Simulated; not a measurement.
# CH2O2Se: molecular dynamics

The plan is to follow the molecule's vibrations and see whether its bonds hold. The start is relaxed first. Runs: 40 steps of 4 fs under a Langevin thermostat at 400 K; 40 steps of 2 fs at constant energy, with velocities drawn for 50 K; 100 steps of 0.5 fs under a Langevin thermostat, set from 300 K to 600 K by a schedule. SMILES of the start: OC(O)=[Se].

All numbers below are computed with an electronic-structure code (RKS PBE/def2-SVP).

### Step 1. The system as given

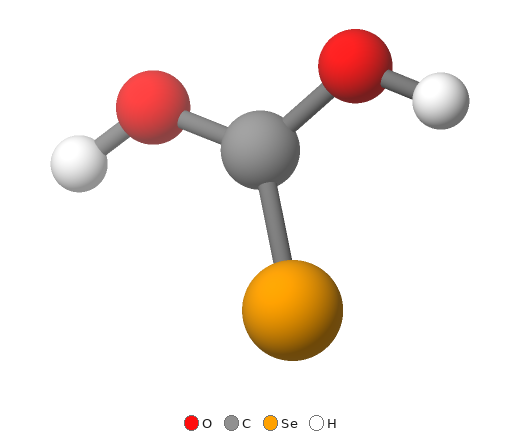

Start, viewed from a chosen angle; oxygen red, carbon grey, selenium orange, hydrogen white.

Coordinates:

```xyz
6

O     0.4817    1.1112   -0.5450
C     0.0008   -0.0258    0.0360
O     0.4508   -0.3821    1.2747
Se   -1.1478   -0.9519   -1.0449
H     0.0859    1.4120   -1.4872
H     0.1708   -1.2276    1.7201
```

### Step 2. Relaxing the start

input.yaml reads:

```yaml
crystal:
  periodic: [false, false, false]
  atoms:
    - { symbol: O, position_ang: [0.4817, 1.1112, -0.545] }
    - { symbol: C, position_ang: [0.0008, -0.0258, 0.036] }
    - { symbol: O, position_ang: [0.4508, -0.3821, 1.2747] }
    - { symbol: Se, position_ang: [-1.1478, -0.9519, -1.0449] }
    - { symbol: H, position_ang: [0.0859, 1.412, -1.4872] }
    - { symbol: H, position_ang: [0.1708, -1.2276, 1.7201] }
basis:
  gaussian: { orbitals: def2-SVP }
hamiltonian:
  xc: pbe
relax:
  f_tol: 0.02
  max_steps: 40
scf:
  lower_state_search: "off"
```

Run with:

```
$ dft run input.yaml --threads 1 --pin off --max-ram 2048MiB --backend cpu --events-out ev --progress --plain --runs-dir out
```

The log of the run, cut to the lines that bear on the results:

```text
Warning: RAYON_NUM_THREADS=1 ignored (pool sized by the plan → 1); use --threads N
[...]
Functional definition: PBE
[...]
906 factors; their error is unknown
[...]
mean field -70485.30269790 eV, -2590.2870974935 hartree, gradient 5.9e-6 eV, S^2 0.000000; 0 other end points of the search recorded, 0 dependent functions left out
[...]
reference -70485.30272102 eV, -2590.2870983433 hartree; 29, 29 occupied and 55, 55 virtual orbitals, 906 factors
relax step   1: F+E_penalty+E_count = -70485.30269790 eV  Δ(F+E_penalty+E_count) = +0.000e0 eV  max|allowed force component| = 2.879e0 eV/Å  Δτ_max = 0.0000 Å  (18 SCF iters, accepted)
[...]
relax step   6: F+E_penalty+E_count = -70486.22119217 eV  Δ(F+E_penalty+E_count) = -3.371e-4 eV  max|allowed force component| = 2.502e-2 eV/Å  Δτ_max = 0.0082 Å  (22 SCF iters, accepted)
[...]
relax step   7: F+E_penalty+E_count = -70486.22123818 eV  Δ(F+E_penalty+E_count) = -4.601e-5 eV  max|allowed force component| = 1.299e-3 eV/Å  Δτ_max = 0.0015 Å  (14 SCF iters, accepted)
Total energy: -70486.22125993 eV, -2590.3208540256 hartree
Atom 0 at     0.510204     1.139495    -0.443483 Å, force    -0.000002     0.000943    -0.001299 eV/Å
Atom 1 at     0.004913    -0.012585    -0.009381 Å, force    -0.000248    -0.000316    -0.000030 eV/Å
Atom 2 at     0.488648    -0.285197     1.200061 Å, force    -0.000161    -0.000956     0.000972 eV/Å
Atom 3 at    -1.162866    -1.051000    -0.924847 Å, force     0.000142     0.000123     0.000097 eV/Å
Atom 4 at     0.118998     1.283375    -1.331202 Å, force     0.000123     0.000059     0.000255 eV/Å
Atom 5 at     0.082302    -1.138289     1.462552 Å, force     0.000147     0.000148     0.000006 eV/Å
Dipole moment:     0.109411     0.097289     0.085771 e Å
Checks for a lower state left out: stability, starts, cluster_reference, orbital_swaps, neighbouring_geometries, increment
```

It took 19 s on 1 thread of Arm Neoverse N1, shared host; peak memory 0.12 GiB.

The steps of the relaxation:

```csv
step,energy from step 1 (eV),largest force component (eV/Å)
1,0.0000,2.8794
2,-0.7529,1.3098
3,-0.8293,1.1831
4,-0.8883,1.1539
5,-0.9182,0.0559
6,-0.9185,0.0250
7,-0.9185,0.0013
```

Step 1 is the start.

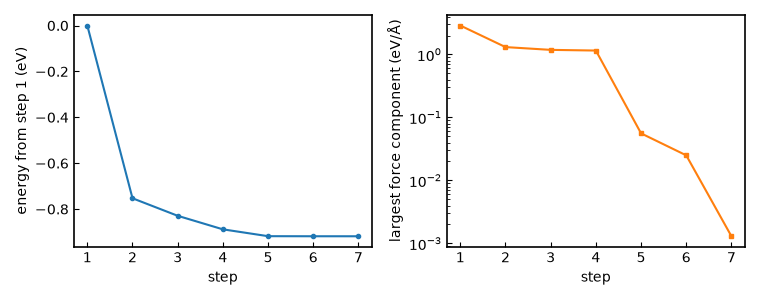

Energy and largest force along the relaxation.

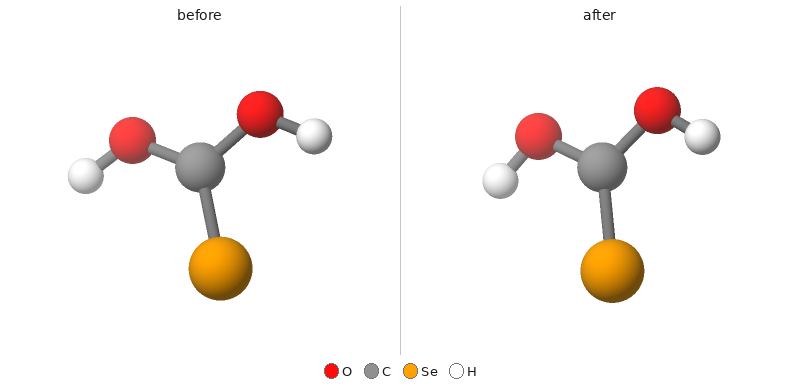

Before and after, at one scale.

After: Bond lengths: O1–C2 1.331 Å, C2–O3 1.331 Å, C2–Se4 1.811 Å, O1–H5 0.981 Å, O3–H6 0.981 Å. Angles: O1–C2–O3 109.6°, O1–C2–Se4 125.2°, O3–C2–Se4 125.2°, C2–O1–H5 105.7°, C2–O3–H6 105.7°.

### Step 3. Run 1

40 steps of 4 fs under a Langevin thermostat at 400 K, from the relaxed start.

input.yaml reads:

```yaml
crystal:
  periodic: [false, false, false]
  atoms:
    - { symbol: O, position_ang: [0.510204, 1.139495, -0.443483] }
    - { symbol: C, position_ang: [0.004913, -0.012585, -0.009381] }
    - { symbol: O, position_ang: [0.488648, -0.285197, 1.200061] }
    - { symbol: Se, position_ang: [-1.162866, -1.051, -0.924847] }
    - { symbol: H, position_ang: [0.118998, 1.283375, -1.331202] }
    - { symbol: H, position_ang: [0.082302, -1.138289, 1.462552] }
basis:
  gaussian: { orbitals: def2-SVP }
hamiltonian:
  xc: pbe
md:
  timestep: 4.0
  n_steps: 40
  ensemble: nvt_langevin
  temperature: 400.0
  initial_velocities: maxwell_boltzmann
  seed: 184193
  friction: 0.02
scf:
  lower_state_search: "off"
```

Run with:

```
$ dft run input.yaml --threads 1 --pin off --max-ram 2048MiB --backend cpu --events-out ev --progress --plain --runs-dir out
```

The log of the run, cut to the lines that bear on the results:

```text
Warning: RAYON_NUM_THREADS=1 ignored (pool sized by the plan → 1); use --threads N
[...]
Functional definition: PBE
[...]
906 factors; their error is unknown
[...]
mean field -70486.22123835 eV, -2590.3208532328 hartree, gradient 6.2e-6 eV, S^2 0.000000; 0 other end points of the search recorded, 0 dependent functions left out
[...]
reference -70486.22126012 eV, -2590.3208540325 hartree; 29, 29 occupied and 55, 55 virtual orbitals, 906 factors
md step     0: t =     0.00 fs  T =   333.3 K  F+E_penalty+E_count = -70486.22123835 eV  E_kin = 0.258520 eV  (16 SCF iters)
[...]
md step    10: t =    40.00 fs  T = 82744.6 K  F+E_penalty+E_count = -70472.44149633 eV  E_kin = 64.173437 eV  (50 SCF iters)
[...]
md step    20: t =    80.00 fs  T = 19010.8 K  F+E_penalty+E_count = -70472.98956979 eV  E_kin = 14.744041 eV  (43 SCF iters)
[...]
md step    30: t =   120.00 fs  T =  5453.5 K  F+E_penalty+E_count = -70475.82078506 eV  E_kin = 4.229478 eV  (55 SCF iters)
[...]
md step    39: t =   156.00 fs  T =  1837.4 K  F+E_penalty+E_count = -70476.54466300 eV  E_kin = 1.424983 eV  (43 SCF iters)
[...]
md step    40: t =   160.00 fs  T =  2207.4 K  F+E_penalty+E_count = -70476.88072582 eV  E_kin = 1.711939 eV  (81 SCF iters)
Total energy: -70476.88078610 eV, -2589.9775979438 hartree
Atom 0 at    -0.766222     0.309060     1.485115 Å, force     1.249703    -0.386612    -1.818609 eV/Å
Atom 1 at     0.443669     0.238273     0.823639 Å, force     0.033948     0.936075     3.883579 eV/Å
Atom 2 at     1.536658     0.529450     1.296605 Å, force    -1.998060    -0.905185    -2.424648 eV/Å
Atom 3 at    -0.968520    -0.504392    -0.350982 Å, force     0.714404     0.355716     0.359676 eV/Å
Atom 4 at    -0.249549   -11.810355   -86.600169 Å, force     0.000002     0.000003     0.000001 eV/Å
Atom 5 at    -7.847480   -34.482139     5.382655 Å, force     0.000001     0.000003     0.000001 eV/Å
Dipole moment:    -0.271041    -0.194223    -0.407016 e Å
Checks for a lower state left out: stability, starts, cluster_reference, orbital_swaps, neighbouring_geometries, increment
```

Wall time 1.7 min (1 thread of Arm Neoverse N1, shared host); peak memory 0.13 GiB.

### Step 4. The trajectory

One step in 3; energies are changes from step 0:

```csv
time (fs),T (K),potential energy change (meV/atom)
0.0,333,0.0
12.0,83262,1754.9
24.0,155768,2199.2
36.0,99181,2337.8
48.0,61461,2284.0
60.0,38467,2397.1
72.0,23749,2308.4
84.0,17730,2095.1
96.0,12020,1922.9
108.0,8695,1683.3
120.0,5453,1733.4
132.0,4333,1589.7
144.0,2815,1591.3
156.0,1837,1612.8
160.0,2207,1556.8
```

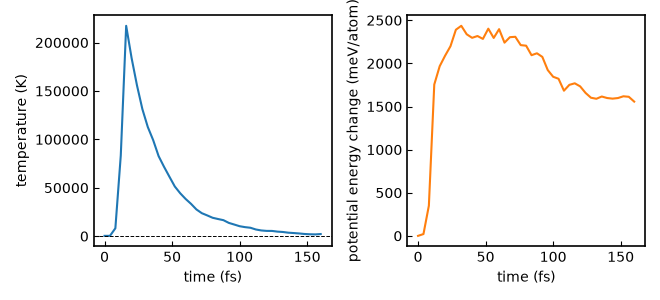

Time series of the run, each on its own scale. The dashed line is the set temperature.

Bonds that form or break, judged by distance (formed within 1.15 times the sum of covalent radii and held on average over 12 fs, broken when stretched by half; pairs already stretched at the start don't count as bonds):

```csv
time (fs),bond,event
12.0,O3–H6,breaks
16.0,O1–H5,breaks
24.0,O1–O3,forms
48.0,O1–C2,breaks
96.0,O1–C2,forms
104.0,O1–O3,breaks
132.0,O1–Se4,forms
```

On run 1: The run blows up, reaching 217294 K, so it describes no real motion.

### Step 5. Run 2

40 steps of 2 fs at constant energy, with velocities drawn for 50 K, from the relaxed start.

Edit input.yaml of step 3 so:

```diff
@@ -14,9 +14,8 @@
 md:
-  timestep: 4.0
+  timestep: 2.0
   n_steps: 40
-  ensemble: nvt_langevin
-  temperature: 400.0
+  ensemble: nve
+  temperature: 50.0
   initial_velocities: maxwell_boltzmann
-  seed: 184193
-  friction: 0.02
+  seed: 155685
 scf:
```

Run with:

```
$ dft run input.yaml --threads 1 --pin off --max-ram 2048MiB --backend cpu --events-out ev --progress --plain --runs-dir out
```

The log of the run, cut to the lines that bear on the results:

```text
Warning: RAYON_NUM_THREADS=1 ignored (pool sized by the plan → 1); use --threads N
[...]
Functional definition: PBE
[...]
906 factors; their error is unknown
[...]
mean field -70486.22123835 eV, -2590.3208532328 hartree, gradient 6.2e-6 eV, S^2 0.000000; 0 other end points of the search recorded, 0 dependent functions left out
[...]
reference -70486.22126012 eV, -2590.3208540325 hartree; 29, 29 occupied and 55, 55 virtual orbitals, 906 factors
md step     0: t =     0.00 fs  T =    50.0 K  F+E_penalty+E_count = -70486.22123835 eV  E_kin = 0.025852 eV  conserved = -70486.19538635 eV  (16 SCF iters)
[...]
md step    10: t =    20.00 fs  T =    19.4 K  F+E_penalty+E_count = -70486.20421665 eV  E_kin = 0.010047 eV  conserved = -70486.19416962 eV  (23 SCF iters)
[...]
md step    20: t =    40.00 fs  T =     7.6 K  F+E_penalty+E_count = -70486.19703200 eV  E_kin = 0.003916 eV  conserved = -70486.19311559 eV  (23 SCF iters)
[...]
md step    40: t =    80.00 fs  T =    28.1 K  F+E_penalty+E_count = -70486.20902040 eV  E_kin = 0.014510 eV  conserved = -70486.19451085 eV  (22 SCF iters)
Total energy: -70486.20904220 eV, -2590.3204050324 hartree
Atom 0 at     0.513711     1.143234    -0.451085 Å, force    -0.239262    -0.320094     0.119845 eV/Å
Atom 1 at    -0.001531    -0.014896    -0.010827 Å, force     0.465089     0.340905     0.335276 eV/Å
Atom 2 at     0.490969    -0.286790     1.213850 Å, force    -0.162464     0.285825    -0.749324 eV/Å
Atom 3 at    -1.163272    -1.051164    -0.925642 Å, force    -0.035343    -0.038537     0.001063 eV/Å
Atom 4 at     0.104097     1.309211    -1.330836 Å, force     0.062869    -0.107228     0.173247 eV/Å
Atom 5 at     0.113250    -1.157773     1.443495 Å, force    -0.090889    -0.160871     0.119893 eV/Å
Dipole moment:     0.094401     0.087718     0.058630 e Å
Checks for a lower state left out: stability, starts, cluster_reference, orbital_swaps, neighbouring_geometries, increment
```

Wall time 92 s (1 thread of Arm Neoverse N1, shared host); peak memory 0.11 GiB.

### Step 6. The trajectory

One step in 2; energies are changes from step 0:

```csv
time (fs),T (K),potential energy change (meV/atom),total energy change (meV/atom)
0.0,50,0.0,0.00
4.0,21,2.6,0.17
8.0,15,3.2,0.18
12.0,36,1.2,0.06
16.0,16,3.2,0.21
20.0,19,2.8,0.20
24.0,37,1.3,0.13
28.0,22,2.7,0.27
32.0,28,2.1,0.24
36.0,29,2.0,0.21
40.0,8,4.0,0.38
44.0,29,2.1,0.26
48.0,34,1.6,0.24
52.0,7,4.1,0.40
56.0,30,2.0,0.27
60.0,38,1.3,0.21
64.0,8,4.0,0.38
68.0,27,2.2,0.23
72.0,34,1.6,0.18
76.0,14,3.3,0.28
80.0,28,2.0,0.15
```

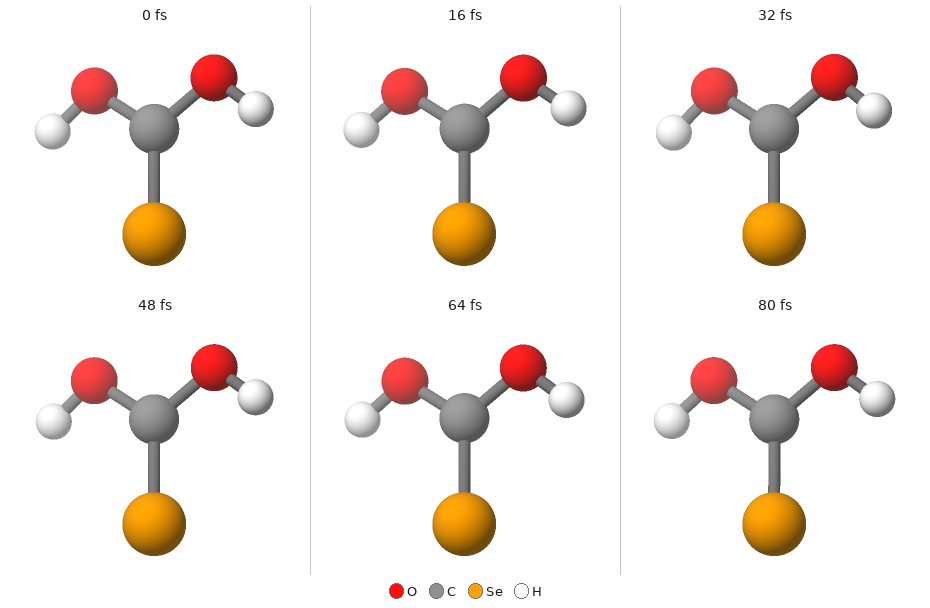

Six frames of the run, seen from a chosen angle. Sticks join atoms within a bonding distance in each frame.

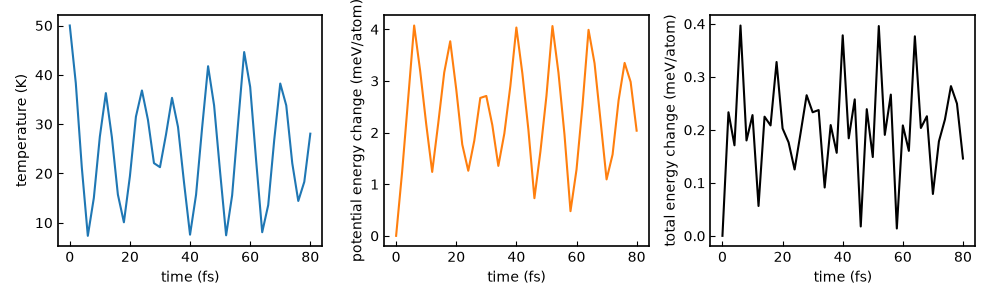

Time series of the run, each on its own scale.

(Part 1 of 2 ends here.)
